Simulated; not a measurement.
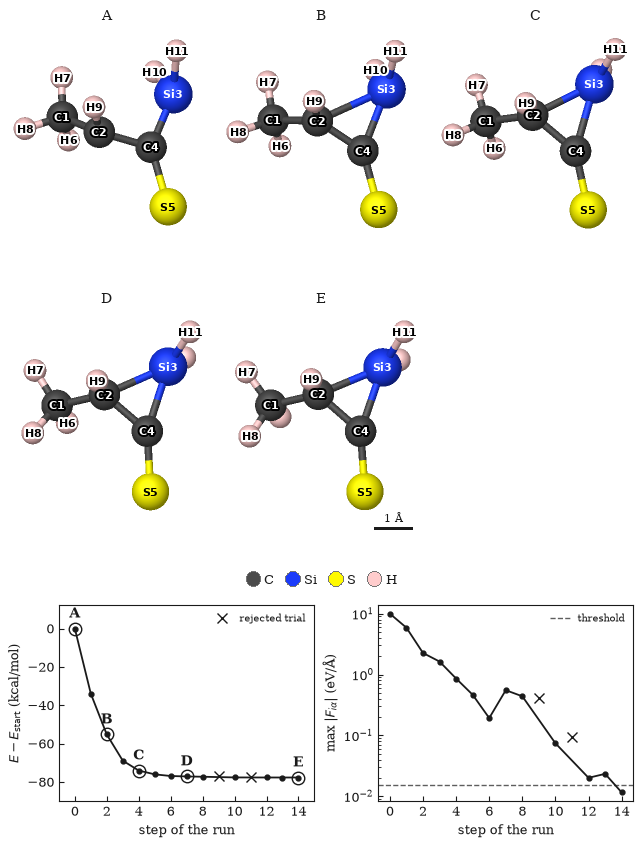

Frames of a relaxation of C3H6SSi, marked on the history of the run. The picture is a ball-and-stick view, seen at a tilt.

The run was meant to prepare an end point of a later path (inversion) calculation, from a guessed geometry; whether the relaxed structure still is that end point isn't judged here.

The calculation used RKS BHLYP-D4/def2-SVP.

Input file:
```yaml
crystal:
  periodic: [false, false, false]
  atoms:
    - { symbol: C, position_ang: [-1.0253, 0.1831, 0.8835] }
    - { symbol: C, position_ang: [-0.5748, -0.566, -0.3143] }
    - { symbol: Si, position_ang: [1.6361, 0.1776, -0.5111] }
    - { symbol: C, position_ang: [0.2786, 0.0096, -1.3411] }
    - { symbol: S, position_ang: [-0.3479, 0.2845, -2.8491] }
    - { symbol: H, position_ang: [-1.2037, 1.3027, 0.6233] }
    - { symbol: H, position_ang: [-0.3816, 0.1389, 1.7399] }
    - { symbol: H, position_ang: [-2.0135, -0.1472, 1.1615] }
    - { symbol: H, position_ang: [-0.339, -1.569, 0.0148] }
    - { symbol: H, position_ang: [1.701, 1.1885, 0.616] }
    - { symbol: H, position_ang: [2.3355, -1.0596, -0.0029] }
basis:
  gaussian: { orbitals: def2-SVP }
hamiltonian:
  xc: { name: BHLYP }
  dispersion: d4
relax:
  f_tol: 0.015
  max_steps: 40
```

Launched with:
```bash
dft run input.yaml --threads 2 --pin off --max-ram 3072MiB --backend cpu --events-out ev --progress --plain --runs-dir out
```

Q: What happens along the run?

A: After 12 accepted moves (14 points after the start) the energy has fallen by 77.7 kcal/mol. Largest force component: 10 eV/Å at the start, 0.012 eV/Å at the end. The line search rejected the trial steps at points 9, 11 of the run, counted from 0. The atom that moves furthest after the best rigid fit is H7 (0.85 Å). By element the largest moves are H 0.85 Å, C 0.62 Å, S 0.52 Å, Si 0.30 Å. Near-neighbour distances that change, for instance: C2–Si3 2.341 → 1.892 Å, Si3–C4 1.600 → 1.848 Å, C1–H6 1.163 → 1.093 Å, C4–S5 1.656 → 1.602 Å. New bonds form: C2–Si3 (2.34 → 1.89 Å). Bond angles that change, for instance: C2–C4–Si3 100.0° → 68.2°, C2–C4–S5 119.1° → 135.2°, Si3–C4–S5 140.9° → 150.6°. Cost: 50 s on 2 threads of Arm Neoverse V1, with other jobs on the host, peak memory 0.24 GiB. From step 0 to 2: C2 moves most (0.34 Å), energy −55.2 kcal/mol. From step 2 to 4: H10 moves most (0.31 Å), energy −18.8 kcal/mol. From step 4 to 7: H atoms move most (0.46 Å), energy −3.08 kcal/mol. From step 7 to 14: H6 moves most (0.16 Å), energy −0.55 kcal/mol.
